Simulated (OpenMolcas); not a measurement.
# ZrO2 (zirconia) at BPW91/ANO-RCC-VDZP (DKH3)

Aim: the vertical singlet–triplet gap of ZrO2 (zirconia) at BPW91/ANO-RCC-VDZP (DKH3), from 2 runs. 

The results are computed with OpenMolcas 26.06.

**1. The system as given**

The species is ZrO2 (3 atoms), meant as a singlet with charge 0. SMILES: `[O]=[Zr]=[O]`. Geometry: relaxed at PBE0-D4/def2-TZVP.

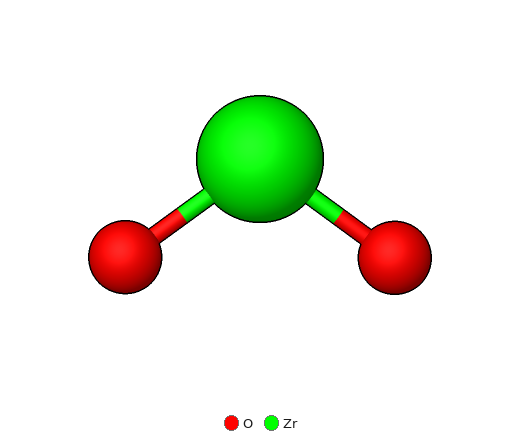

Viewed from a chosen angle; oxygen red, zirconium green.

**2. Energy and gradient at BPW91/ANO-RCC-VDZP (DKH3)**

mol.xyz reads:

```xyz
3

O      0.654500     1.252500     0.388400
Zr     0.348500    -0.481700     0.351800
O     -1.003000    -0.770800    -0.740100
```

job.input reads:

```
* O2Zr Kohn-Sham DFT

&GATEWAY
 Coord
 mol.xyz
 Basis
 ANO-RCC-VDZP
 Group
 NoSym

&SEWARD
 Relativistic
 R03O02
 Expert

&SCF
 KSDFT
 2
 1.0 GGA_X_B88
 1.0 GGA_C_PW91
 PrOrbitals
 1 1

&ALASKA
```

On the command line:

```bash
$ export MOLCAS_MEM=1860
$ pymolcas job.input > job.log
```

Output:

```text
--- Start Module: gateway ---
[...]
--- Stop Module: gateway /rc=_RC_ALL_IS_WELL_ ---
[...]
 ###    WARNING:  EXPERT option is ON!                                       ###
 ###############################################################################
               SEWARD will generate:
[...]
      Basis functions           71
[...]
--- Start Module: scf ---
[...]
       Convergence after  17 Iterations
[...]
::    Total KS-DFT energy                           -3749.4665175365
[...]
      Total spin, S                                     0.0000000000
[...]
      Total electronic charge=   56.000000
      Total            charge=   -0.000000
[...]
      Dipole Moment (debye):
      Origin of the operator (angstrom)=    0.2113   -0.2921    0.2133
                   X=  3.7140E+00               Y= -5.1336E+00               Z=  3.7488E+00           Total=  7.3621E+00
      Quadrupole Moment (debye*angstrom):
[...]
--- Stop Module: scf /rc=_RC_ALL_IS_WELL_ ---
[...]
--- Start Module: alaska ---
[...]
 *              Molecular gradients               *
 **************************************************
  Irreducible representation: a
 ------------------------------------------------------------------------------------------
                              X                       Y                       Z
 ------------------------------------------------------------------------------------------
  O1               -6.35544482014083E-04   -1.31480770856456E-02    1.12887550099661E-03
  ZR2              -9.51415975125514E-03    1.31383665868157E-02   -9.60180155647450E-03
  O3                1.01497042332390E-02    9.71049892140030E-06    8.47292605551075E-03
 ------------------------------------------------------------------------------------------
--- Stop Module: alaska /rc=_RC_ALL_IS_WELL_ ---
[...]
```

Wall time 47 s (1 thread of Intel Xeon 6975P-C (Granite Rapids), shared host); peak memory 0.5 GiB.

**3. The triplet, same level**

mol.xyz is that of step 2.

job.input reads:

```
* O2Zr Kohn-Sham DFT

&gateway
  coord = mol.xyz
  basis = ANO-RCC-VDZP
  group = NoSym

&seward
  relativistic = R03O02
  expert

&scf
  uhf
  spin = 3
  ksdft = 2
  1.0 GGA_X_B88
  1.0 GGA_C_PW91
  prorbitals = 1 1

&alaska
```

On the command line:

```bash
$ export MOLCAS_MEM=1860
$ pymolcas job.input > job.log
```

Output:

```text
--- Start Module: gateway ---
[...]
--- Stop Module: gateway /rc=_RC_ALL_IS_WELL_ ---
[...]
 ###    WARNING:  EXPERT option is ON!                                       ###
 ###############################################################################
               SEWARD will generate:
[...]
      Basis functions           71
[...]
--- Start Module: scf ---
[...]
       Convergence after  21 Iterations
[...]
::    Total KS-DFT energy                           -3749.3899336691
[...]
      Total spin, S                                     1.0024993201
[...]
      Total electronic charge=   56.000000
      Total            charge=   -0.000000
[...]
      Dipole Moment (debye):
      Origin of the operator (angstrom)=    0.2113   -0.2921    0.2133
                   X=  1.7378E+00               Y= -2.4020E+00               Z=  1.7541E+00           Total=  3.4447E+00
      Quadrupole Moment (debye*angstrom):
[...]
--- Stop Module: scf /rc=_RC_ALL_IS_WELL_ ---
[...]
--- Start Module: alaska ---
[...]
 *              Molecular gradients               *
 **************************************************
  Irreducible representation: a
 ------------------------------------------------------------------------------------------
                              X                       Y                       Z
 ------------------------------------------------------------------------------------------
  O1               -6.24398973879803E-03   -4.75464799637990E-02    7.87933788961803E-04
  ZR2              -3.06818076939450E-02    4.24003452265858E-02   -3.09683511623078E-02
  O3                3.69257974327937E-02    5.14613473722125E-03    3.01804173733586E-02
 ------------------------------------------------------------------------------------------
--- Stop Module: alaska /rc=_RC_ALL_IS_WELL_ ---
[...]
```

Run time: 48 s. Hardware: 1 thread of Intel Xeon 6975P-C (Granite Rapids), shared host; peak memory 0.5 GiB.

**4. Results**

At BPW91/ANO-RCC-VDZP (DKH3):

```
                                        quantity           value
                           singlet: total energy  -3749.46652 Eh
                          singlet: dipole moment          7.36 D
                            singlet: HOMO energy        -5.36 eV
                            singlet: LUMO energy        -3.34 eV
                          singlet: HOMO–LUMO gap         2.02 eV
               singlet: largest force on an atom      0.969 eV/Å
                           triplet: total energy  -3749.38993 Eh
                          triplet: dipole moment          3.44 D
     triplet: HOMO energy (highest over α and β)        -4.37 eV
                                   triplet: ⟨S²⟩           2.008
               triplet: largest force on an atom      3.127 eV/Å
vertical energy of the triplet above the singlet        2.084 eV
```

**Reading.** At this shape the triplet lies 2.08 eV (48 kcal/mol) above the singlet. The largest force (singlet) is 0.97 eV/Å: the shape isn't a stationary point for this species at this level.
